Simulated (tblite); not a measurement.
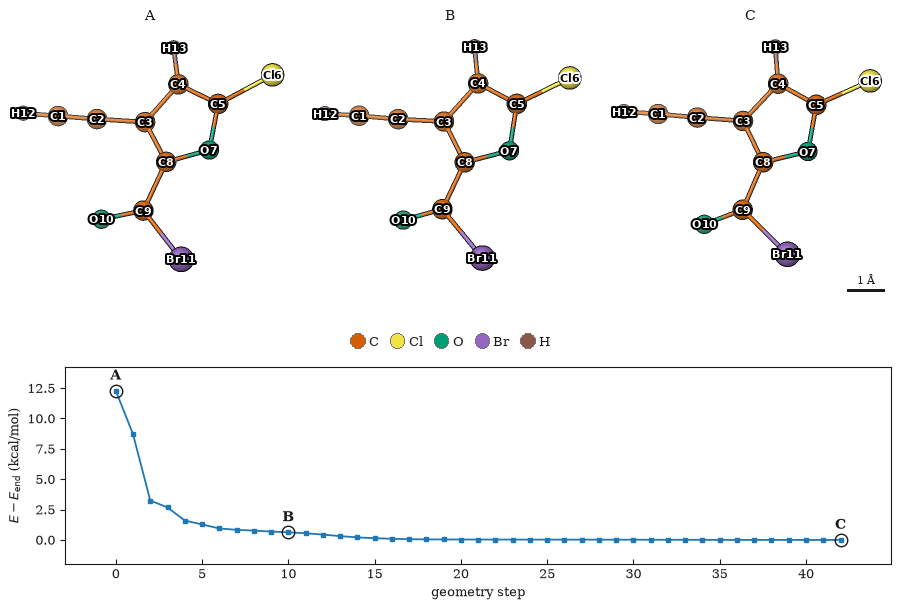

Frames of a relaxation of C$_{7}$H$_{2}$BrClO$_{2}$, marked on the history of the run. A ball-and-stick model, seen at a tilt.

Theory: GFN2-xTB geometry optimisation, gas phase (tblite). 

Q: What happens along the run?

A: The energy falls by 12.3 kcal/mol in 42 geometry steps. The atom that moves furthest after the best rigid fit is Br11 (0.22 Å). By element the largest moves are Br 0.22 Å, Cl 0.18 Å, O 0.18 Å, C 0.09 Å, H 0.05 Å. Near-neighbour distances that change, for instance: C9–O10 1.265 → 1.189 Å, C2–C3 1.473 → 1.401 Å, C5–Cl6 1.755 → 1.691 Å, C9–Br11 1.910 → 1.970 Å. Bond angles that change, for instance: C8–C9–O10 122.2° → 129.0°, Cl6–C5–O7 123.1° → 117.8°, C8–C9–Br11 115.8° → 111.3°. From step 0 to 10: Cl6 moves most (0.11 Å), energy −11.7 kcal/mol. From step 10 to 42: Br11 moves most (0.18 Å), energy −0.63 kcal/mol.

| step | E − E(0), kcal/mol |
| --- | --- |
| 0 | 0.00 |
| 1 | -3.59 |
| 2 | -9.05 |
| 3 | -9.62 |
| 4 | -10.69 |
| 5 | -11.02 |
| 6 | -11.35 |
| 7 | -11.46 |
| 8 | -11.53 |
| 9 | -11.60 |
| 10 | -11.66 |
| 12 | -11.85 |
| 13 | -11.98 |
| 15 | -12.15 |
| 17 | -12.23 |
| 18 | -12.25 |
| 20 | -12.26 |
| 22 | -12.26 |
| 23 | -12.27 |
| 25 | -12.27 |
| 27 | -12.27 |
| 29 | -12.27 |
| 30 | -12.27 |
| 32 | -12.28 |
| 34 | -12.29 |
| 35 | -12.29 |
| 37 | -12.29 |
| 39 | -12.29 |
| 40 | -12.29 |
| 42 | -12.29 |
